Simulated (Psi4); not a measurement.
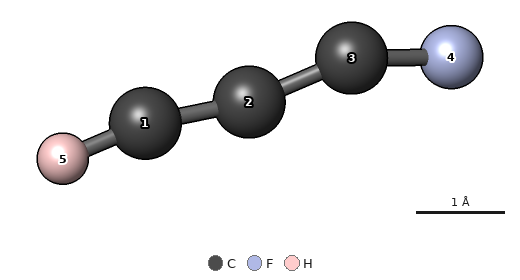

**Figure 1.** The input geometry (ball-and-stick view, seen at an oblique angle; atoms are numbered from 1 in the order of the input).

**Field calculation, with input and output: C3HF**

System: C3HF, multiplicity 3, SMILES C#C[C]F.
Method: SCS(N)-MP2/LANL2DZ, UHF, DKH2, in an applied electric field (Psi4 1.11).

The geometry comes from this level: GFN2-xTB.

The input (job.py)
```python
import psi4

psi4.set_memory(1600000000)
psi4.set_num_threads(1)
psi4.core.set_output_file('run.log', False)

mol = psi4.geometry("""
0 3
C      0.726070     1.066410    -0.031300
C      0.005460     0.038920    -0.012300
C     -0.498130    -1.109760     0.228360
F     -1.381130    -2.017410    -0.071200
H      1.147740     2.021840    -0.113560
symmetry c1
no_reorient
no_com
""")

options = {'reference': 'uhf', 'scf_type': 'cd', 'freeze_core': True, 'perturb_h': True, 'perturb_with': 'dipole', 'perturb_dipole': [0.001, 0.0, 0.0], 'relativistic': 'dkh', 'dkh_order': 2}
psi4.set_options(options)

e_tot, wfn = psi4.energy("scs(n)-mp2/LANL2DZ", molecule=mol, return_wfn=True)
print(f'total energy {e_tot:.8f} hartree = {e_tot * 27.211386:.5f} eV')
for k, v in sorted(psi4.core.scalar_variables().items()):
    print(f'{k:45s} {v:18.10f}')
```

Hardware: 1 thread of Intel Xeon (Sapphire Rapids), 192 GiB of memory available, shared host.

Run as:
```bash
python job.py
```

The program's output
```
Relativistic analytic gradients are not implemented yet, re-routing to finite differences.

   => Loading Basis Set <=

    Name: LANL2DZ
    Role: ORBITAL
    Keyword: BASIS

         ---------------------------------------------------------
                                   SCF
                              UHF Reference
                        1 Threads,   1525 MiB Core
         ---------------------------------------------------------

  ==> Geometry <==

    Molecular point group: c1
    Full point group: C1

    Geometry (in Angstrom), charge = 0, multiplicity = 3:

       Center              X                  Y                   Z               Mass
    ------------   -----------------  -----------------  -----------------  -----------------
         C            0.726070000000     1.066410000000    -0.031300000000    12.000000000000
         C            0.005460000000     0.038920000000    -0.012300000000    12.000000000000
         C           -0.498130000000    -1.109760000000     0.228360000000    12.000000000000
         F           -1.381130000000    -2.017410000000    -0.071200000000    18.998403162730
         H            1.147740000000     2.021840000000    -0.113560000000     1.007825032230

  Running in c1 symmetry.

  Rotational constants: A =     13.35233  B =      0.10788  C =      0.10704 [cm^-1]
  Rotational constants: A = 400292.64339  B =   3234.14404  C =   3209.03561 [MHz]
  Nuclear repulsion =   85.103374010994813

  Charge       = 0
  Multiplicity = 3
  Electrons    = 28
  Nalpha       = 15
  Nbeta        = 13

  ==> Algorithm <==

  SCF Algorithm Type is CD.
  DIIS enabled.
  MOM disabled.
  Fractional occupation disabled.
  Guess Type is SAD.
  Energy threshold   = 1.00e-08
  Density threshold  = 1.00e-08
  Integral threshold = 1.00e-12

  ==> Primary Basis <==

  Basis Set: LANL2DZ
    Blend: LANL2DZ
    Number of shells: 22
    Number of basis functions: 38
    Number of Cartesian functions: 38
    Spherical Harmonics?: false
    Max angular momentum: 1

   => Loading Basis Set <=

    Name: (LANL2DZ AUX)
    Role: DECON
    Keyword: BASIS_RELATIVISTIC

  ==> Integral Setup <==

  ==> CDJK: Cholesky-decomposed J/K Matrices <==

    J tasked:                     Yes
    K tasked:                     Yes
    wK tasked:                     No
    Integrals threads:              1
    Memory [MiB]:                1144
    Algorithm:                   Core
    Integral Cache:              NONE
    Schwarz Cutoff:             1E-12
    Cholesky tolerance:      1.00E-04
    No. Cholesky vectors:         149

  Perturbing V by 0.001000 mu(x).
    Computing 2-order Douglas-Kroll-Hess integrals.
    Adding Douglas-Kroll-Hess corrections to the potential integrals.
  Minimum eigenvalue in the overlap matrix is 3.1145996692E-03.
  Reciprocal condition number of the overlap matrix is 7.5132815129E-04.
    Using symmetric orthogonalization.

  ==> Pre-Iterations <==

  SCF Guess: Superposition of Atomic Densities via on-the-fly atomic UHF (no occupation information).

   -------------------------
    Irrep   Nso     Nmo
   -------------------------
     A         38      38
   -------------------------
    Total      38      38
   -------------------------

  ==> Iterations <==

                        Total Energy        Delta E     RMS |[F,P]|

   @UHF iter SAD:  -212.65961233754135   -2.12660e+02   0.00000e+00
   @UHF iter   1:  -213.41285647650699   -7.53244e-01   9.28380e-03 DIIS/ADIIS
   @UHF iter   2:  -213.48292102823186   -7.00646e-02   6.74748e-03 DIIS/ADIIS
   @UHF iter   3:  -213.52589773592126   -4.29767e-02   2.22808e-03 DIIS/ADIIS
   @UHF iter   4:  -213.54073094973143   -1.48332e-02   1.37172e-03 DIIS/ADIIS
   @UHF iter   5:  -213.54714490050873   -6.41395e-03   7.01342e-04 DIIS/ADIIS
   @UHF iter   6:  -213.54909071080124   -1.94581e-03   2.16345e-04 DIIS/ADIIS
   @UHF iter   7:  -213.54924816054569   -1.57450e-04   1.04831e-04 DIIS/ADIIS
   @UHF iter   8:  -213.54929529965619   -4.71391e-05   5.54364e-05 DIIS
   @UHF iter   9:  -213.54930723478634   -1.19351e-05   2.47160e-05 DIIS
   @UHF iter  10:  -213.54931028317989   -3.04839e-06   6.96203e-06 DIIS
   @UHF iter  11:  -213.54931048195172   -1.98772e-07   2.14902e-06 DIIS
   @UHF iter  12:  -213.54931049727665   -1.53249e-08   8.02473e-07 DIIS
   @UHF iter  13:  -213.54931049958077   -2.30412e-09   2.56235e-07 DIIS
   @UHF iter  14:  -213.54931049981016   -2.29392e-10   8.72932e-08 DIIS
   @UHF iter  15:  -213.54931049983298   -2.28226e-11   3.74601e-08 DIIS
   @UHF iter  16:  -213.54931049983705   -4.06430e-12   8.67479e-09 DIIS
  Energy and wave function converged.

  ==> Post-Iterations <==

   @Spin Contamination Metric:   4.207710295E-01
   @S^2 Expected:                2.000000000E+00
   @S^2 Observed:                2.420771030E+00
   @S   Expected:                1.000000000E+00
   @S   Observed:                1.000000000E+00

    Orbital Energies [Eh]
    ---------------------

    Alpha Occupied:

       1A    -26.378757     2A    -11.375241     3A    -11.298289
       4A    -11.277905     5A     -1.690709     6A     -1.114486
       7A     -1.010263     8A     -0.814501     9A     -0.758931
      10A     -0.753829    11A     -0.729842    12A     -0.524418
      13A     -0.522061    14A     -0.412191    15A     -0.380258

    Alpha Virtual:

      16A      0.150330    17A      0.243837    18A      0.249883
      19A      0.291346    20A      0.340008    21A      0.381551
      22A      0.401413    23A      0.447534    24A      0.484319
      25A      0.507016    26A      0.570465    27A      0.649083
      28A      0.668073    29A      0.684741    30A      0.836768
      31A      1.149901    32A      1.171558    33A      1.181882
      34A      1.241492    35A      1.327762    36A      1.465045
      37A      1.686751    38A      2.394525

    Beta Occupied:

       1A    -26.372371     2A    -11.327207     3A    -11.307535
       4A    -11.259016     5A     -1.667605     6A     -1.100341
       7A     -0.894964     8A     -0.794103     9A     -0.714544
      10A     -0.702131    11A     -0.696895    12A     -0.474217
      13A     -0.470652

    Beta Virtual:

      14A      0.093331    15A      0.101834    16A      0.200869
      17A      0.273678    18A      0.279400    19A      0.311078
      20A      0.360648    21A      0.411305    22A      0.481903
      23A      0.498549    24A      0.574141    25A      0.584302
      26A      0.601344    27A      0.655863    28A      0.665698
      29A      0.701525    30A      0.853727    31A      1.173039
      32A      1.180807    33A      1.200247    34A      1.256930
      35A      1.345629    36A      1.498542    37A      1.682323
      38A      2.404851

    Final Occupation by Irrep:
              A
    DOCC [    13 ]
    SOCC [     2 ]
    NA   [    15 ]
    NB   [    13 ]

  @UHF Final Energy:  -213.54931049983705

   => Energetics <=

    Nuclear Repulsion Energy =             85.1033740109948127
    One-Electron Energy =                -460.4821046738341579
    Two-Electron Energy =                 161.8294201630023110
    Total Energy =                       -213.5493104998370484

  UHF NO Occupations:
  HONO-2 :   13  A 1.8822724
  HONO-1 :   14  A 1.0000000
  HONO-0 :   15  A 1.0000000
  LUNO+0 :   16  A 0.1177276
  LUNO+1 :   17  A 0.0879838
  LUNO+2 :   18  A 0.0080122
  LUNO+3 :   19  A 0.0043594

Computation Completed

Properties will be evaluated at   0.000000,   0.000000,   0.000000 [a0]

Properties computed using the SCF density matrix

 Multipole Moments:

 ------------------------------------------------------------------------------------
     Multipole            Electronic (a.u.)      Nuclear  (a.u.)        Total (a.u.)
 ------------------------------------------------------------------------------------

 L = 1.  Multiply by 2.5417464519 to convert [e a0] to [Debye]
 Dipole X            :         19.0822741          -18.6743303            0.4079438
 Dipole Y            :         31.2568301          -30.5406765            0.7161536
 Dipole Z            :         -0.6649557            0.6693410            0.0043853
 Magnitude           :                                                    0.8242047

 ------------------------------------------------------------------------------------

	total time  =          1 seconds =       0.02 minutes
   => Loading Basis Set <=

    Name: (LANL2DZ AUX)
    Role: DECON
    Keyword: BASIS_RELATIVISTIC

 MINTS: Wrapper to libmints.

   Calculation information:
      Number of threads:                 1
      Number of atoms:                   5
      Number of AO shells:              22
      Number of SO shells:              22
      Number of primitives:             64
      Number of atomic orbitals:        38
      Number of basis functions:        38

      Number of irreps:                  1
      Integral cutoff                 1.00e-12
      Number of functions per irrep: [  38 ]

 OEINTS: Overlap, kinetic, potential, dipole, and quadrupole integrals
         stored in file 35.

      Computing two-electron integrals...done
      Computed 260685 non-zero two-electron integrals.
        Stored in file 33.

  Module OCC Options:
  ----------------------------------------------------------------------------
  ACTIVE                        => (empty)
  BASIS_RELATIVISTIC            => (empty)
  BENCH                         => (empty)
  CACHELEVEL                    => (empty)
  CCL_ENERGY                    => (empty)
  CC_MAXITER                    => (empty)
  CC_TYPE                       => (empty)
  CEPA_OS_SCALE                 => (empty)
  CEPA_SOS_SCALE                => (empty)
  CEPA_SS_SCALE                 => (empty)
  CEPA_TYPE                     => (empty)
  CI_TYPE                       => (empty)
  CUBEPROP_BASIS_FUNCTIONS      => (empty)
  CUBEPROP_FILEPATH             => (empty)
  CUBEPROP_ISOCONTOUR_THRESHOLD => (empty)
  CUBEPROP_ORBITALS             => (empty)
  CUBEPROP_TASKS                => (empty)
  CUBIC_BASIS_TOLERANCE         => (empty)
  CUBIC_BLOCK_MAX_POINTS        => (empty)
  CUBIC_GRID_OVERAGE            => (empty)
  CUBIC_GRID_SPACING            => (empty)
  CUTOFF                        => (empty)
  DDX                           => (empty)
  DEBUG                         => (empty)
  DERTYPE                       => (empty)
  DF_BASIS_CC                   => (empty)
  DIE_IF_NOT_CONVERGED          => (empty)
  DIIS_MAX_VECS                 => (empty)
  DIIS_MIN_VECS                 => (empty)
  DKH_ORDER                     => 2               !
  DOCC                          => (empty)
  DO_DIIS                       => (empty)
  DO_LEVEL_SHIFT                => (empty)
  DO_SCS                        => (empty)
  DO_SOS                        => (empty)
  E3_SCALE                      => (empty)
  EA_POLES                      => (empty)
  EKT_EA                        => (empty)
  EKT_IP                        => (empty)
  EP_EA_POLES                   => (empty)
  EP_IP_POLES                   => (empty)
  EP_MAXITER                    => (empty)
  EXTERNAL_POTENTIAL_SYMMETRY   => (empty)
  E_CONVERGENCE                 => 1e-06           !
  FREEZE_CORE                   => 1               !
  FREEZE_CORE_POLICY            => (empty)
  FROZEN_DOCC                   => (empty)
  FROZEN_UOCC                   => (empty)
  INTEGRAL_PACKAGE              => (empty)
  IP_POLES                      => (empty)
  LEVEL_SHIFT                   => (empty)
  LITERAL_CFOUR                 => (empty)
  LS_THC_BASIS_TOLERANCE        => (empty)
  LS_THC_DF                     => (empty)
  LS_THC_PRUNING_SCHEME         => (empty)
  LS_THC_RADIAL_POINTS          => (empty)
  LS_THC_SPHERICAL_POINTS       => (empty)
  LS_THC_S_EPSILON              => (empty)
  LS_THC_WEIGHTS_TOLERANCE      => (empty)
  MAT_NUM_COLUMN_PRINT          => (empty)
  MAX_MOGRAD_CONVERGENCE        => (empty)
  MAX_RADIAL_MOMENT             => (empty)
  MBIS_D_CONVERGENCE            => (empty)
  MBIS_MAXITER                  => (empty)
  MBIS_PRUNING_SCHEME           => (empty)
  MBIS_RADIAL_POINTS            => (empty)
  MBIS_SPHERICAL_POINTS         => (empty)
  MOGRAD_DAMPING                => (empty)
  MOLDEN_WITH_VIRTUAL           => (empty)
  MO_MAXITER                    => (empty)
  MO_READ                       => (empty)
  MO_STEP_MAX                   => (empty)
  MO_WRITE                      => (empty)
  MP2_OS_SCALE                  => (empty)
  MP2_SOS_SCALE                 => (empty)
  MP2_SOS_SCALE2                => (empty)
  MP2_SS_SCALE                  => (empty)
  MP2_TYPE                      => (empty)
  MP_TYPE                       => (empty)
  NAT_ORBS                      => (empty)
  NUM_FROZEN_DOCC               => (empty)
  NUM_FROZEN_UOCC               => (empty)
  NUM_GPUS                      => (empty)
  OCC_ORBS_PRINT                => (empty)
  OEPROP                        => (empty)
  OPT_METHOD                    => (empty)
  ORBITAL_OPTIMIZER_PACKAGE     => (empty)
  ORB_OPT                       => FALSE           !
  ORB_RESP_SOLVER               => (empty)
  ORTH_TYPE                     => (empty)
  OS_SCALE                      => (empty)
  PARENT_SYMMETRY               => (empty)
  PCG_BETA_TYPE                 => (empty)
  PCG_CONVERGENCE               => (empty)
  PCG_MAXITER                   => (empty)
  PCM                           => (empty)
  PE                            => (empty)
  PRINT                         => (empty)
  PRINT_NOONS                   => (empty)
  PROPERTIES                    => (empty)
  PROPERTIES_ORIGIN             => (empty)
  PUREAM                        => (empty)
  QC_MODULE                     => (empty)
  RAS1                          => (empty)
  RAS2                          => (empty)
  RAS3                          => (empty)
  RAS4                          => (empty)
  RELATIVISTIC                  => DKH             !
  RELAXED                       => (empty)
  REMP_A                        => (empty)
  RESTRICTED_DOCC               => (empty)
  RESTRICTED_UOCC               => (empty)
  RMS_MOGRAD_CONVERGENCE        => (empty)
  R_CONVERGENCE                 => (empty)
  SCF_TYPE                      => CD              !
  SCREENING                     => (empty)
  SCS_TYPE                      => (empty)
  SOCC                          => (empty)
  SOS_TYPE                      => (empty)
  SPIN_SCALE_TYPE               => SCSN            !
  SS_SCALE                      => (empty)
  SYMMETRIZE                    => (empty)
  TPDM_ABCD_TYPE                => (empty)
  WFN                           => (empty)
  WFN_TYPE                      => OMP2            !
  WRITER_FILE_LABEL             => (empty)
  ZORA_BASIS_TOLERANCE          => (empty)
  ZORA_NR_DEBUG                 => (empty)
  ZORA_PRUNING_SCHEME           => (empty)
  ZORA_RADIAL_POINTS            => (empty)
  ZORA_SPHERICAL_POINTS         => (empty)

 ==============================================================================
 ==============================================================================
 ==============================================================================

                             MP2

 ==============================================================================
 ==============================================================================
 ==============================================================================

	MO spaces per irreps...

	IRREP   FC   AOCC  BOCC  AVIR    BVIR  FV
	==========================================
	   A     4    11     9    23     25     0
	==========================================

	Computing MP2 energy using SCF MOs (Canonical MP2)...
	==============================================================================
	Nuclear Repulsion Energy (a.u.)    :    85.10337401099481
	SCF Energy (a.u.)                  :  -213.54931049983705
	REF Energy (a.u.)                  :  -213.54931049983705
	Alpha-Alpha Contribution (a.u.)    :    -0.04060251733657
	Alpha-Beta Contribution (a.u.)     :    -0.20789856336196
	Beta-Beta Contribution (a.u.)      :    -0.03732224438986
	Scaled_SS Correlation Energy (a.u.):    -0.02597492057548
	Scaled_OS Correlation Energy (a.u.):    -0.24947827603435
	SCS-MP2 Total Energy (a.u.)        :  -213.82476369644689
	SOS-MP2 Total Energy (a.u.)        :  -213.79878877587140
	SCSN-MP2 Total Energy (a.u.)       :  -213.68645808047557
	SCS-MP2-VDW Total Energy (a.u.)    :  -213.85438304180360
	SOS-PI-MP2 Total Energy (a.u.)     :  -213.84036848854379
	MP2 Correlation Energy (a.u.)      :    -0.28582332508839
	MP2 Total Energy (a.u.)            :  -213.83513382492544
	==============================================================================

	total time  =          0 seconds =       0.00 minutes
```

Standard output
```
total energy -213.68645808 hartree = -5814.70469 eV
CURRENT CORRELATION ENERGY                         -0.1371475806
CURRENT ENERGY                                   -213.6864580805
CURRENT REFERENCE ENERGY                         -213.5493104998
DD SOLVATION ENERGY                                 0.0000000000
HF KINETIC ENERGY                                 213.9275715901
HF POTENTIAL ENERGY                              -427.4768820899
HF TOTAL ENERGY                                  -213.5493104998
HF VIRIAL RATIO                                     1.9982318264
MP2 CORRELATION ENERGY                             -0.2858233251
MP2 DOUBLES ENERGY                                 -0.2858233251
MP2 OPPOSITE-SPIN CORRELATION ENERGY               -0.2078985634
MP2 SAME-SPIN CORRELATION ENERGY                   -0.0779247617
MP2 SINGLES ENERGY                                  0.0000000000
MP2 TOTAL ENERGY                                 -213.8351338249
NUCLEAR REPULSION ENERGY                           85.1033740110
ONE-ELECTRON ENERGY                              -460.4821046738
PCM POLARIZATION ENERGY                             0.0000000000
PE ENERGY                                           0.0000000000
SCF ITERATION ENERGY                             -213.5493104998
SCF ITERATIONS                                     16.0000000000
SCF TOTAL ENERGY                                 -213.5493104998
SCS(N)-MP2 CORRELATION ENERGY                      -0.1371475806
SCS(N)-MP2 TOTAL ENERGY                          -213.6864580805
SCS-MP2 CORRELATION ENERGY                         -0.2754531966
SCS-MP2 TOTAL ENERGY                             -213.8247636964
SCS-MP2-VDW CORRELATION ENERGY                     -0.3050725420
SCS-MP2-VDW TOTAL ENERGY                         -213.8543830418
SOS-MP2 CORRELATION ENERGY                         -0.2494782760
SOS-MP2 TOTAL ENERGY                             -213.7987887759
SOS-PI-MP2 CORRELATION ENERGY                      -0.2910579887
SOS-PI-MP2 TOTAL ENERGY                          -213.8403684885
TWO-ELECTRON ENERGY                               161.8294201630
```

Summary

- outcome: converged
- total energy: −213.686458 hartree
- SCF energy: −213.549310 hartree
- MP2 energy: −213.835134 hartree
- correlation energy: −0.137148 hartree
- basis functions: 38
- ⟨S²⟩: 2.421
- wall time: 3.3 s
- peak memory: 0.2 GiB

Remarks

The record of the run, not the program, notes: spin contaminated. ⟨S²⟩ is 2.42 against 2.00 for a pure state: the solution is spin-contaminated.
